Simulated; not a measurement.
# LiCaCl3 (model cell, started as cubic perovskite with Ca in the octahedra): a soft mode frozen in, part 2 of 3

Aim: this structure of LiCaCl3 (model cell, started as cubic perovskite with Ca in the octahedra) is to be tested for unstable modes, and one is followed downhill.

DFT PBEsol, scalar-relativistic, plane waves, PAW; PAW set soft_1.

So far, highest frequency on the path or at a solved wavevector (cm⁻¹): step 2 (phonons on a q mesh) 361. Also lowest frequency on the path (cm⁻¹): step 2 -181.

The structure was built from a prototype and need not be the compound's stable phase.

### Step 6. Relaxing from the distorted cell

Starting from the lowest point found, all atoms and the cell are let go, so that strain and other modes of the same symmetry can join in.

input.yaml reads:

```yaml
crystal:
  lattice:
    - [5.2669287819, 0.0, 0.0]
    - [0.0, 5.2669287819, 0.0]
    - [0.0, 0.0, 5.2669287819]
  atoms:
    - { symbol: Li, position: [0.0, -0.1139183811, 0.0] }
    - { symbol: Ca, position: [0.5, 0.4979877442, 0.5] }
    - { symbol: Cl, position: [0.5, 0.5126058177, 0.0] }
    - { symbol: Cl, position: [0.5, -0.0006350275, 0.5] }
    - { symbol: Cl, position: [0.0, 0.5126058177, 0.5] }
kpoints:
  mp_grid: { grid: [4, 4, 4] }
hamiltonian:
  xc: pbesol
  pseudopotentials: { kind: paw, paw: { folder: soft_1 }, xc_functional: pbe }
scf:
  occupations: { method: fixed }
output:
  forces: true
  stress: true
  eigenvalues: true
relax:
  adjacent_minimum: "off"
  f_tol: 0.002
  max_steps: 120
  cell: { stress_tol: 0.03 }
```

Started as:

```console
$ dft run input.yaml --threads 4 --pin off --max-ram 16384MiB --backend cpu --events-out ev --progress --plain --runs-dir out
```

Numbers of over 12 decimals in the logs are rounded to 6 here.

The log of the run:

```text
[...]
Crystal: 5 atoms, lattice volume = 146.107 Å³
Basis set: ecut = 420 eV, 2897 PW (Γ), exchange–correlation on 72×72×72 points (8 copies of the dense FFT grid, shifted against one another)
Bands: 22, of which v1, the nominal top of the filled ones, is band 17 counted from 1 (16 counted from 0)
Symmetry: 8 space group operations
[...]
k-points: 18 of 64 (time reversal used)
[...]
SCF iter   1: F=—  HF=-5191.680043 eV  |F-HF|=—  |Δ(HF+E_count)|=         —  Δρ=5.38e-2  dr2=9.18e0  ethr=3.10e-3  ⟨swp⟩=6.1  Hψ=2157  notcnv=0  defer=48
[...]
SCF iter   9: F=-5188.637490 eV  HF=-5188.637490 eV  |F-HF|=2.15e-7  |Δ(HF+E_count)|=   2.01e-6  Δρ=5.03e-6  dr2=7.22e-8  ethr=2.94e-10  ⟨swp⟩=15.6  Hψ=3009  notcnv=0
SCF 1 converged in 9 iterations: F = -5188.637490 eV  dr2 = 7.22e-8
[...]
relax step   1: F+E_penalty+E_count = -5188.63749015 eV  Δ(F+E_penalty+E_count) = +0.000e0 eV  max|allowed force component| = 4.197e-1 eV/Å  Δτ_max = 0.0000 Å  P = +0.007 GPa  Ω = 146.107 Å³  (9 SCF iters, dr2 threshold 1.00e-7 eV, accepted)
Crystal: 5 atoms, lattice volume = 146.998 Å³
[...]
iter 1 solved again at ethr=6.87e-5 eV; its pass at ethr=3.10e-3 eV (dr2=2.34e-2 eV) is discarded
[...]
SCF iter   6: F=-5188.772857 eV  HF=-5188.772857 eV  |F-HF|=1.43e-8  |Δ(HF+E_count)|=   6.21e-7  Δρ=5.25e-6  dr2=5.58e-8  ethr=1.47e-9  ⟨swp⟩=13.1  Hψ=2780  notcnv=0
SCF 2 converged in 6 iterations: F = -5188.772857 eV  dr2 = 5.58e-8
relax step   2: F+E_penalty+E_count = -5188.77285665 eV  Δ(F+E_penalty+E_count) = -1.354e-1 eV  max|allowed force component| = 5.022e-1 eV/Å  Δτ_max = 0.1960 Å  P = -0.137 GPa  Ω = 146.998 Å³  energy of the carried Pulay correction = -1.275e-5 eV  (6 SCF iters, dr2 threshold 5.00e-7 eV, accepted)
Crystal: 5 atoms, lattice volume = 147.418 Å³
Basis set: ecut = 420 eV, 2913 PW (Γ), exchange–correlation on 72×72×72 points (8 copies of the dense FFT grid, shifted against one another)
[...]
SCF iter   6: F=-5188.913494 eV  HF=-5188.913494 eV  |F-HF|=1.64e-8  |Δ(HF+E_count)|=   3.65e-7  Δρ=4.66e-6  dr2=5.03e-8  ethr=1.47e-9  ⟨swp⟩=12.8  Hψ=2707  notcnv=0
SCF 3 converged in 6 iterations: F = -5188.913494 eV  dr2 = 5.03e-8
relax step   3: F+E_penalty+E_count = -5188.91349379 eV  Δ(F+E_penalty+E_count) = -1.406e-1 eV  max|allowed force component| = 4.926e-1 eV/Å  Δτ_max = 0.1978 Å  P = -0.172 GPa  Ω = 147.418 Å³  energy of the carried Pulay correction = -1.874e-5 eV  (6 SCF iters, dr2 threshold 5.00e-7 eV, accepted)
[... from here on, the SCF cycles and remarks between the steps are left out ...]
relax step   4: F+E_penalty+E_count = -5189.04505298 eV  Δ(F+E_penalty+E_count) = -1.316e-1 eV  max|allowed force component| = 4.038e-1 eV/Å  Δτ_max = 0.1943 Å  P = +0.042 GPa  Ω = 146.498 Å³  energy of the carried Pulay correction = -5.603e-6 eV  (6 SCF iters, dr2 threshold 5.00e-7 eV, accepted)
relax step   5: F+E_penalty+E_count = -5189.13367371 eV  Δ(F+E_penalty+E_count) = -8.862e-2 eV  max|allowed force component| = 2.524e-1 eV/Å  Δτ_max = 0.1950 Å  P = +0.006 GPa  Ω = 147.080 Å³  energy of the carried Pulay correction = -1.392e-5 eV  (6 SCF iters, dr2 threshold 5.00e-7 eV, accepted)
relax step   6: F+E_penalty+E_count = -5189.18155547 eV  Δ(F+E_penalty+E_count) = -4.788e-2 eV  max|allowed force component| = 1.288e-1 eV/Å  Δτ_max = 0.2000 Å  P = +0.176 GPa  Ω = 147.244 Å³  energy of the carried Pulay correction = -1.627e-5 eV  (6 SCF iters, dr2 threshold 5.00e-7 eV, accepted)
relax step   7: F+E_penalty+E_count = -5189.20118795 eV  Δ(F+E_penalty+E_count) = -1.963e-2 eV  max|allowed force component| = 5.538e-2 eV/Å  Δτ_max = 0.2000 Å  P = -0.139 GPa  Ω = 149.432 Å³  energy of the carried Pulay correction = -4.721e-5 eV  (6 SCF iters, dr2 threshold 5.00e-7 eV, accepted)
relax step   8: F+E_penalty+E_count = -5189.20870684 eV  Δ(F+E_penalty+E_count) = -7.519e-3 eV  max|allowed force component| = 2.078e-2 eV/Å  Δτ_max = 0.1169 Å  P = -0.191 GPa  Ω = 150.486 Å³  energy of the carried Pulay correction = -6.197e-5 eV  (6 SCF iters, dr2 threshold 1.92e-7 eV, accepted)
relax step   9: F+E_penalty+E_count = -5189.21140660 eV  Δ(F+E_penalty+E_count) = -2.700e-3 eV  max|allowed force component| = 1.638e-2 eV/Å  Δτ_max = 0.0935 Å  P = -0.018 GPa  Ω = 149.766 Å³  energy of the carried Pulay correction = -5.190e-5 eV  (6 SCF iters, dr2 threshold 1.61e-7 eV, accepted)
relax step  10: F+E_penalty+E_count = -5189.21220868 eV  Δ(F+E_penalty+E_count) = -8.021e-4 eV  max|allowed force component| = 1.029e-2 eV/Å  Δτ_max = 0.0680 Å  P = +0.000 GPa  Ω = 149.808 Å³  energy of the carried Pulay correction = -5.249e-5 eV  (6 SCF iters, dr2 threshold 1.68e-8 eV, accepted)
relax step  11: F+E_penalty+E_count = -5189.21267641 eV  Δ(F+E_penalty+E_count) = -4.677e-4 eV  max|allowed force component| = 5.109e-3 eV/Å  Δτ_max = 0.0675 Å  P = -0.004 GPa  Ω = 149.929 Å³  energy of the carried Pulay correction = -5.419e-5 eV  (6 SCF iters, dr2 threshold 1.80e-8 eV, accepted)
relax step  12: F+E_penalty+E_count = -5189.21253345 eV  Δ(F+E_penalty+E_count) = +1.430e-4 eV  max|allowed force component| = 5.349e-2 eV/Å  Δτ_max = 0.0687 Å  P = -0.032 GPa  Ω = 150.128 Å³  energy of the carried Pulay correction = -5.697e-5 eV  (7 SCF iters, dr2 threshold 1.63e-9 eV, rejected (line search))
relax step  13: F+E_penalty+E_count = -5189.21278249 eV  Δ(F+E_penalty+E_count) = -1.061e-4 eV  max|allowed force component| = 2.572e-3 eV/Å  Δτ_max = 0.0336 Å  P = +0.004 GPa  Ω = 149.916 Å³  energy of the carried Pulay correction = -5.399e-5 eV  (9 SCF iters, accepted)
relax step  14: F+E_penalty+E_count = -5189.21281338 eV  Δ(F+E_penalty+E_count) = -3.088e-5 eV  max|allowed force component| = 3.324e-3 eV/Å  Δτ_max = 0.0405 Å  P = +0.000 GPa  Ω = 149.947 Å³  energy of the carried Pulay correction = -5.444e-5 eV  (7 SCF iters, dr2 threshold 4.13e-10 eV, accepted)
relax step  15: F+E_penalty+E_count = -5189.21282004 eV  Δ(F+E_penalty+E_count) = -6.664e-6 eV  max|allowed force component| = 7.248e-4 eV/Å  Δτ_max = 0.0053 Å  P = -0.003 GPa  Ω = 149.964 Å³  energy of the carried Pulay correction = -5.467e-5 eV  (6 SCF iters, dr2 threshold 6.90e-10 eV, accepted)
relax step  16: F+E_penalty+E_count = -5189.21282173 eV  Δ(F+E_penalty+E_count) = -1.689e-6 eV  max|allowed force component| = 1.310e-4 eV/Å  Δτ_max = 0.0036 Å  P = -0.001 GPa  Ω = 149.951 Å³  energy of the carried Pulay correction = -5.449e-5 eV  (7 SCF iters, accepted)
[...]
SCF iter   5: F=-5189.212881 eV  HF=-5189.212881 eV  |F-HF|=8.28e-11  |Δ(HF+E_count)|=   6.00e-9  Δρ=7.06e-8  dr2=1.63e-11  ethr=1.00e-12  ⟨swp⟩=18.1  Hψ=3376  notcnv=0
SCF 17 converged in 5 iterations: F = -5189.212881 eV  dr2 = 1.63e-11
relax step  17: F+E_penalty+E_count = -5189.21288051 eV  Δ(F+E_penalty+E_count) = -5.878e-5 eV  max|allowed force component| = 1.304e-4 eV/Å  Δτ_max = 0.0000 Å  P = -0.000 GPa  Ω = 149.951 Å³  stress off target by 1.23e-3 GPa  SCF on the basis re-selected at this cell (its energy is not comparable with the rows above)  (5 SCF iters)
basis re-selected at this cell: Δ(F+E_penalty+E_count) = -5.878e-5 eV, ΔP = +0.000 GPa vs the last step (what re-selecting the basis moved, of the pressure what is left beyond the Pulay correction that the steps carried, after the strain that the cell walked since its last selection, with what the two solves' SCF thresholds leave and, on support functions, any second-order correction that the steps lacked; it is no m [...]
SCF converged after 5 iterations
Free energy (F): -5189.212881 eV
[...]
Internal energy: -5189.212881 eV  (E = F + TS)
E sigma→0 (E₀):  -5189.212881 eV
Fermi energy:    0.360544 eV
[...]
--- Forces (eV/Å), atoms counted from 1 ---
  atom   1  Li     0.00000000     0.00003210    -0.00000000
  atom   2  Ca    -0.00000000     0.00013084    -0.00000000
  atom   3  Cl    -0.00000000    -0.00002797    -0.00000000
  atom   4  Cl    -0.00000000    -0.00010503     0.00000000
  atom   5  Cl     0.00000000    -0.00002797     0.00000000
  max |Σ_I F_I| component: 1.99e-6 eV/Å
--- Stress (GPa, compression-positive) ---
       -0.001054      -0.000000      -0.000000
       -0.000000       0.001227       0.000000
       -0.000000       0.000000      -0.001054
  P = ⅓ Tr σ = -0.0003 GPa (-0.003 kbar)
--- Band table (eV; the first three rows and the last of 18) ---
  k-point 0: bands = [... 13 lower, -0.8366, -0.0874, 0.1738, 0.1738, 4.8124, 5.2220, 5.6958, 5.6958, ... 1 higher]
  k-point 1: bands = [... 13 lower, -0.9516, -0.1663, 0.0125, 0.1788, 5.3762, 5.7426, 5.7460, 6.1513, ... 1 higher]
  k-point 2: bands = [... 13 lower, -1.1972, -0.2235, -0.0988, 0.1838, 5.7915, 6.4073, 6.5163, 6.6690, ... 1 higher]
  k-point 17: bands = [... 13 lower, -1.1779, -0.9562, 0.3605, 0.3605, 5.6950, 6.9579, 6.9579, 7.4247, ... 1 higher]
--- Relaxed structure (16 steps of the walk, 15 accepted, 1 SCFs on fresh bases) ---
  F+E_penalty+E_count = -5189.21288051 eV   max|allowed force component| = 1.304e-4 eV/Å   (the final SCF, on the basis selected at the relaxed cell)
  cell:  # Å, volume = 149.9507 Å³
    - [5.327465, 0, 0.0]
    - [0, 5.283326, 0.0]
    - [0, 0.0, 5.327465]
  atoms:
    - { symbol: Li, position: [0, -0.418274, 0.0] }
    - { symbol: Ca, position: [0.5, 0.581721, 0.5] }
    - { symbol: Cl, position: [0.5, 0.581736, 0.0] }
    - { symbol: Cl, position: [0.5, 0.081728, 0.5] }
    - { symbol: Cl, position: [0, 0.581736, 0.5] }
```

The job ended after 29 s (4 threads of Arm Neoverse V1, shared host; peak memory 0.41 GiB).

Relaxation path:

```tsv
step	energy less that of the first step (eV)	largest force component (eV/Å)	pressure (GPa)	volume (Å³)
1	0.0000	0.4197	0.01	146.11
2	-0.1354	0.5022	-0.14	147.00
3	-0.2760	0.4926	-0.17	147.42
4	-0.4076	0.4038	0.04	146.50
5	-0.4962	0.2524	0.01	147.08
6	-0.5441	0.1288	0.18	147.24
7	-0.5637	0.0554	-0.14	149.43
8	-0.5712	0.0208	-0.19	150.49
9	-0.5739	0.0164	-0.02	149.77
10	-0.5747	0.0103	0.00	149.81
11	-0.5752	0.0051	0.00	149.93
12	-0.5750	0.0535	-0.03	150.13
13	-0.5753	0.0026	0.00	149.92
14	-0.5753	0.0033	0.00	149.95
15	-0.5753	0.0007	0.00	149.96
16	-0.5753	0.0001	0.00	149.95
17*	-0.5754	0.0001	0.00	149.95
```

Relaxation steps marked * repeat the geometry before them on a plane-wave basis chosen anew for their cell, so energy and pressure can jump there. Relaxation step 12 was tried and not accepted.

The run keeps the 8 symmetry operations that it works with, so distortions that break them were not tested.

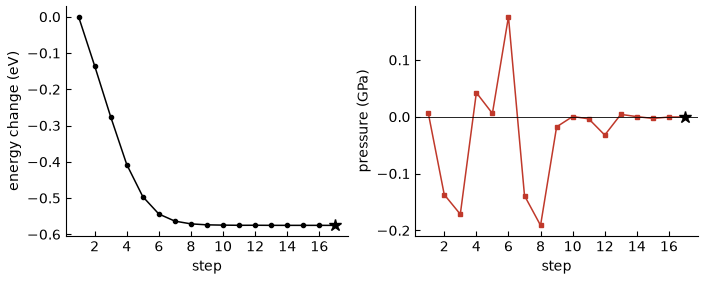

Energy and pressure along the relaxation. Stars mark steps on a basis chosen anew.

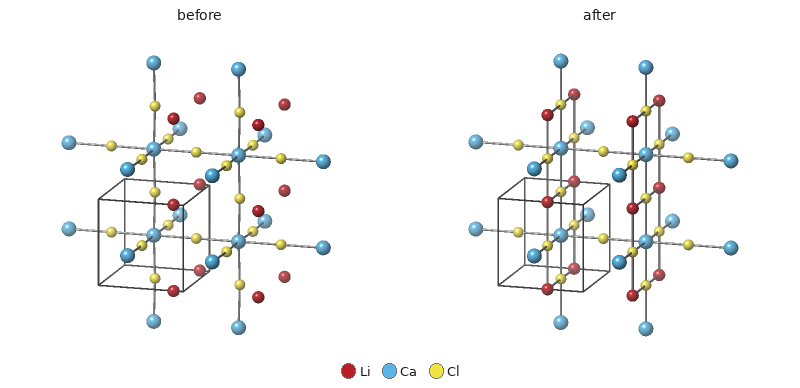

The structure before and after the relaxation, drawn at the same scale.

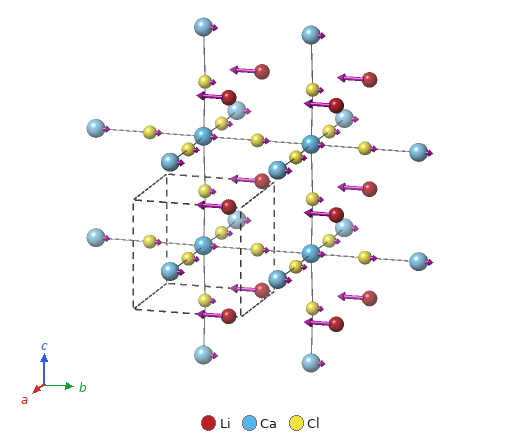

Displacements in the relaxation, scaled, measured against the changing cell; the longest in the cell stands for 1.61 Å. 1×2×2 cells are drawn. Some periodic images of atoms are drawn too.

```tsv
cell as run	before	after	change
a (Å)	5.267	5.327	+1.1 %
b (Å)	5.267	5.283	+0.3 %
c (Å)	5.267	5.327	+1.1 %
volume (Å³/atom)	29.22	29.99	+2.6 %
```

The atoms that moved most (Å, as changes of fractional coordinates times the final cell):

```tsv
atom	dx	dy	dz	length
Li1	0.000	-1.608	0.000	1.608
Ca2	0.000	0.442	0.000	0.442
Cl4	0.000	0.435	0.000	0.435
Cl3	0.000	0.365	0.000	0.365
Cl5	0.000	0.365	0.000	0.365
```

Final coordinates:

```xyz
5
Lattice="5.3275 0.0000 0.0000 0.0000 5.2833 0.0000 0.0000 0.0000 5.3275" Properties=species:S:1:pos:R:3 pbc="T T T"
Li    0.0000   -2.2099    0.0000
Ca    2.6637    3.0734    2.6637
Cl    2.6637    3.0735    0.0000
Cl    2.6637    0.4318    2.6637
Cl    0.0000    3.0735    2.6637
```

Numbers from this step:

```yaml
pressure: -2.93e-4 GPa
gap_on_the_k_mesh: 4.452 eV
volume_per_atom: 29.99 Å³
```

The distorted start has space group P4mm; the relaxation ends in P4/mmm.

### Step 7. The new phase in its own primitive cell

The relaxed structure is symmetrised, reduced to its primitive cell and relaxed tightly, as its phonons need.

input.yaml, the sections that differ from step 6:

```yaml
crystal:
  lattice:
    - [5.3274646243, 0.0, 0.0]
    - [0.0, 5.3274646243, 0.0]
    - [0.0, 0.0, 5.2833260665]
  atoms:
    - { symbol: Li, position: [0.0, 0.0, 0.0] }
    - { symbol: Ca, position: [0.5, 0.5, 0.0] }
    - { symbol: Cl, position: [0.5, 0.0, 0.0] }
    - { symbol: Cl, position: [0.5, 0.5, 0.5] }
    - { symbol: Cl, position: [0.0, 0.5, 0.0] }
relax:
  adjacent_minimum: "off"
  f_tol: 0.001
  max_steps: 60
  cell: { stress_tol: 0.01 }
# kpoints, hamiltonian, scf, output: as in step 6
```

The log of the run:

```text
[...]
Crystal: 5 atoms, lattice volume = 149.951 Å³
Basis set: ecut = 420 eV, 2945 PW (Γ), exchange–correlation on 72×72×72 points (8 copies of the dense FFT grid, shifted against one another)
Bands: 22, of which v1, the nominal top of the filled ones, is band 17 counted from 1 (16 counted from 0)
Symmetry: 16 space group operations
[...]
k-points: 18 of 64
[...]
cell:  # Å, volume = 149.9507 Å³
    - [5.3274646243, 0.0, 0.0]
    - [0.0, 5.3274646243, 0.0]
    - [0.0, 0.0, 5.2833260665]
  atoms:
    - { symbol: Li, position: [0.0, 0.0, 0.0] }
    - { symbol: Ca, position: [0.500000, 0.500000, 0.0] }
    - { symbol: Cl, position: [0.500000, 0.0, 0.0] }
    - { symbol: Cl, position: [0.500000, 0.500000, 0.500000] }
    - { symbol: Cl, position: [0.0, 0.500000, 0.0] }
[key lines of the parts left out:]
SCF converged after 7 iterations
Free energy (F): -5189.212881 eV
Fermi energy:    0.360546 eV
P = ⅓ Tr σ = -0.0003 GPa (-0.003 kbar)
```

Wall time 2.7 s (4 threads); peak memory 0.43 GiB.

Little changed from the start: no atom moved by 0.005 Å and no cell edge by 0.1 %.

This step gave:

| Item | Value |
| --- | --- |
| direct gap on mesh | 4.639 eV |

The forces vanish by symmetry and the pressure is 0.000 GPa, within the tolerances set. The cell now holds 29.99 Å³/atom.

(Continued in part 3 of 3.)

[Logs are printed without paths, hosts, clocks, repeated set-up lines and the standing remarks that a program may print on its own settings, such as how far it seeks lower states.]

[Hosts, paths, dates, database ids (printed as entryN), source tags and the programs' standing remarks are cut or masked in the printed files.]
